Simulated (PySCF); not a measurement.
## Excited-state calculation, with input and output: C$_{4}$H$_{7}$ClSi

The run: excited-state calculation of C$_{4}$H$_{7}$ClSi. Method and program: TDDFT PBE0/def2-SVPD, vertical, gas phase, core orbitals frozen in the response (PySCF 2.14.0).

The geometry comes from this level: GFN2-xTB.

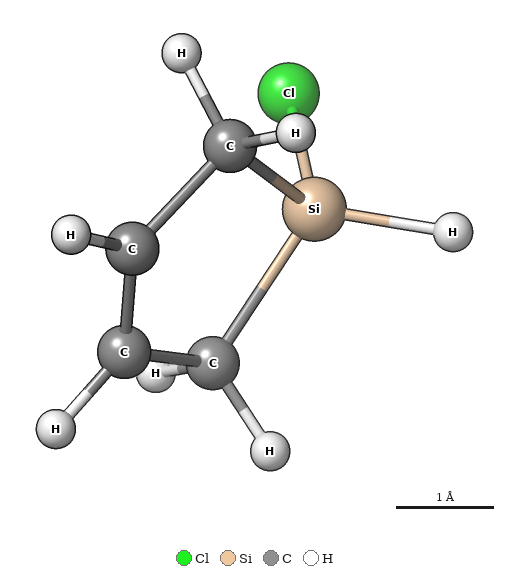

**Figure 1.** The structure as given in the input (ball-and-stick view, seen at a tilt).

## Input file
```
{"job": {"kind": "uv", "xc": "PBE0", "basis": "def2-SVPD", "nstates": 6, "ntriplets": 2}, "charge": 0, "multiplicity": 1}
Cl    -0.187148     2.574864     1.541339
Si    -0.003765     1.372575    -0.074910
C      1.385459     0.077701     0.113393
C      0.667050    -1.240257     0.066275
C     -0.646318    -1.251435    -0.079076
C     -1.379204     0.054393    -0.190696
H      0.115823     2.217018    -1.262890
H      2.124428     0.123861    -0.687794
H      1.943688     0.164603     1.047792
H      1.251041    -2.144332     0.157736
H     -1.220603    -2.165617    -0.118270
H     -2.126319     0.128579     0.601911
H     -1.928522     0.088533    -1.132539
```

The first line tells a small driver script what to run in PySCF; the rest is the geometry in Å.

Command:
```bash
OMP_NUM_THREADS=1 python <driver script> task.json out
```

## What the program printed
```
coarse grid: 11936 points
cycle   1  E = -905.4260580961  dE =  6.658e-01  |g| = 4.111e-01  |ddm| = 5.860e+00
cycle   2  E = -905.4145360199  dE =  1.152e-02  |g| = 4.601e-01  |ddm| = 1.639e+00
cycle   3  E = -905.4729308406  dE = -5.839e-02  |g| = 4.081e-02  |ddm| = 9.529e-01
cycle   4  E = -905.4733326251  dE = -4.018e-04  |g| = 1.644e-02  |ddm| = 1.769e-01
cycle   5  E = -905.4734029805  dE = -7.036e-05  |g| = 4.021e-03  |ddm| = 4.004e-02
cycle   6  E = -905.4734077516  dE = -4.771e-06  |g| = 7.497e-04  |ddm| = 1.261e-02
final grid: 106112 points
cycle   7  E = -905.5781204330  dE = -2.419e-05  |g| = 6.180e-03  |ddm| = 1.088e-01
cycle   8  E = -905.5781157565  dE =  4.677e-06  |g| = 7.448e-03  |ddm| = 3.022e-02
cycle   9  E = -905.5781310987  dE = -1.534e-05  |g| = 4.226e-04  |ddm| = 1.689e-02
cycle  10  E = -905.5781311432  dE = -4.447e-08  |g| = 1.215e-04  |ddm| = 1.483e-03
cycle  11  E = -905.5781311471  dE = -3.936e-09  |g| = 3.269e-05  |ddm| = 3.697e-04
cycle  12  E = -905.5781311475  dE = -3.142e-10  |g| = 7.408e-06  |ddm| = 1.123e-04
```

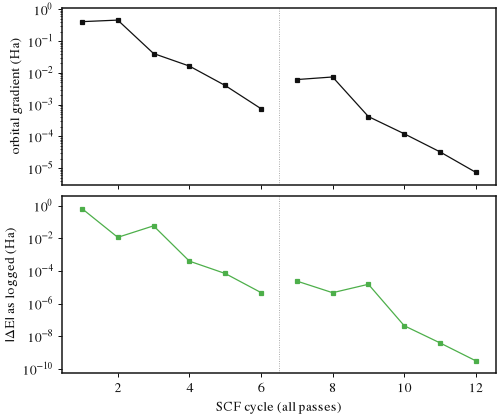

**Figure 2.** Convergence of the self-consistent field: orbital gradient and size of the energy change against the SCF cycle. The dotted line marks the change from a coarse to the final integration grid. The first 6 cycles use a coarse grid, the final grid takes over at cycle 7, and the field converges after 12 cycles in all.

```
converged SCF energy = -905.5781311475

Static polarisability (au): isotropic 81.427, principal 68.184 84.625 91.473

Singlet excitations
state   eV       nm        f      main configurations
  1   6.5420    189.5   0.00447   H->L+1 0.89, H->L+2 0.10
  2   6.8525    180.9   0.00018   H->L+2 0.85, H->L+1 0.09
  3   7.0143    176.8   0.04921   H->L 0.49, H->L+3 0.47
  4   7.2177    171.8   0.00133   H-1->L 0.96
  5   7.2753    170.4   0.02210   H-1->L+1 0.67, H->L+3 0.15, H->L 0.11
  6   7.3544    168.6   0.09846   H->L+3 0.35, H->L 0.29, H-1->L+1 0.29

Triplet excitations (Tamm-Dancoff, eV): 4.4455 6.4315
```

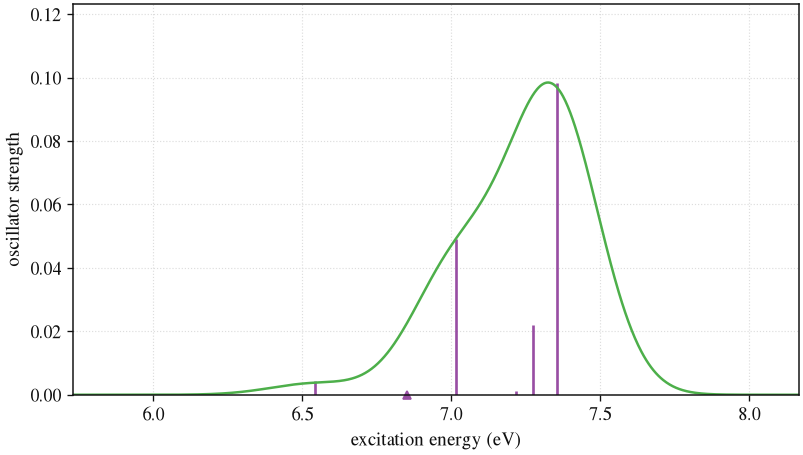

**Figure 3.** Computed excitations as sticks (degenerate states added up, dark ones marked on the axis), with a Gaussian envelope of 0.35 eV full width at half maximum, scaled to the tallest. Of the 6 states the lowest lies at 6.54 eV (f = 0.004); the strongest line is at 7.35 eV, or 169 nm (f = 0.098).

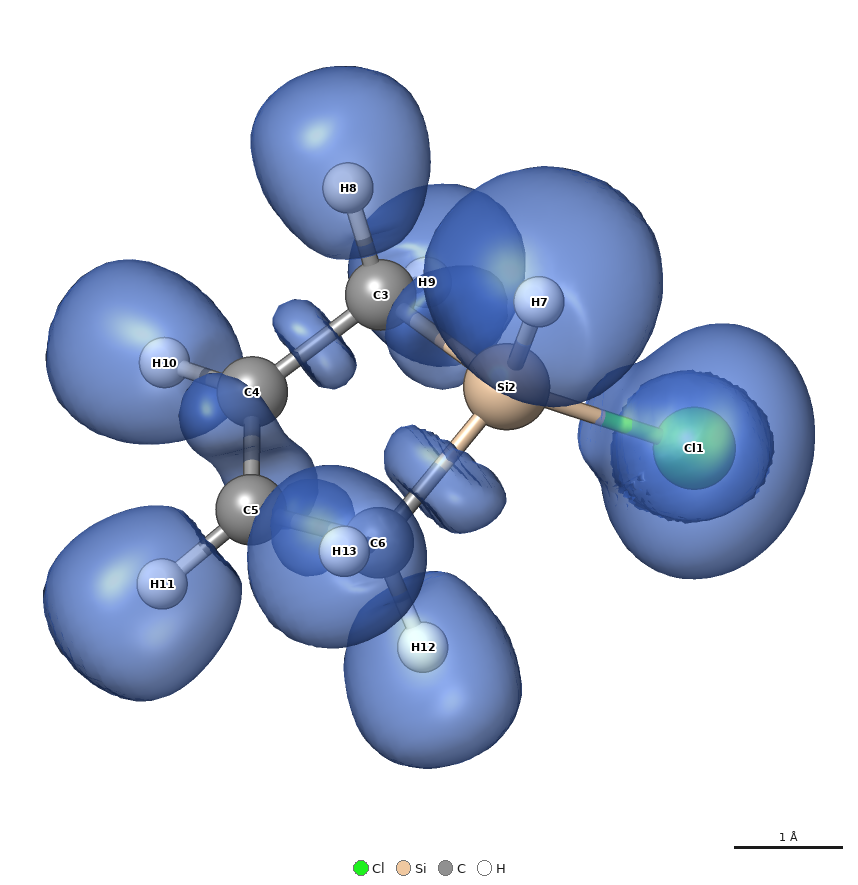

**Figure 4.** Isosurface of the electron localisation function at 0.8 (blue), seen at a tilt. Core shells and regions of very low density are left out. Values along the shortest contacts: C–C (1.32 Å): the ELF peaks at about 0.95 between the atoms (a multiple bond by its length, whose ELF region spreads away from the axis).

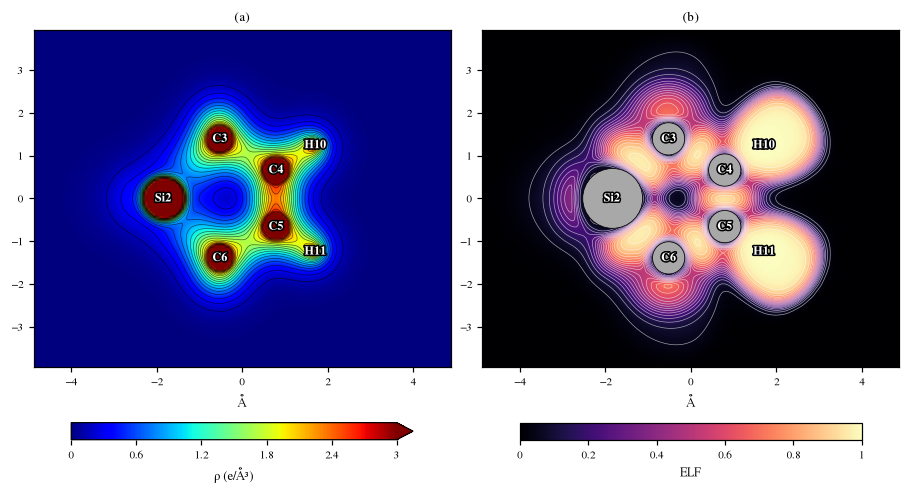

**Figure 5.** (a) electron density; (b) electron localisation function on the plane of atoms C3, C4 and C5. Grey discs, where drawn, cover atomic cores. The section cuts through Si, C and H sites. C–Si (1.91 Å): ρ at the midpoint is about 0.92 e/Å³; the ELF peaks at about 0.95 between the atoms, as expected for localised, shared-pair bonding. C–C (1.50 Å): ρ at the midpoint is about 1.7 e/Å³; the ELF peaks at about 0.95 between the atoms, which marks a shared electron pair.

## Key numbers

```json
{"quantity": "outcome", "value": "converged"}
{"quantity": "total energy", "value": "−905.578131 hartree"}
{"quantity": "HOMO", "value": "−7.27 eV"}
{"quantity": "LUMO", "value": "0.44 eV"}
{"quantity": "dipole moment", "value": "1.50 D"}
{"quantity": "mean polarisability", "value": "81.43 a.u."}
{"quantity": "lowest singlet excitation", "value": "6.54 eV"}
{"quantity": "hardware", "value": "1 CPU thread, shared host"}
{"quantity": "wall time", "value": "21 s"}
{"quantity": "peak memory", "value": "0.76 GiB"}
```

Hardware: one thread of Arm Neoverse V2. The machine was shared with other jobs.
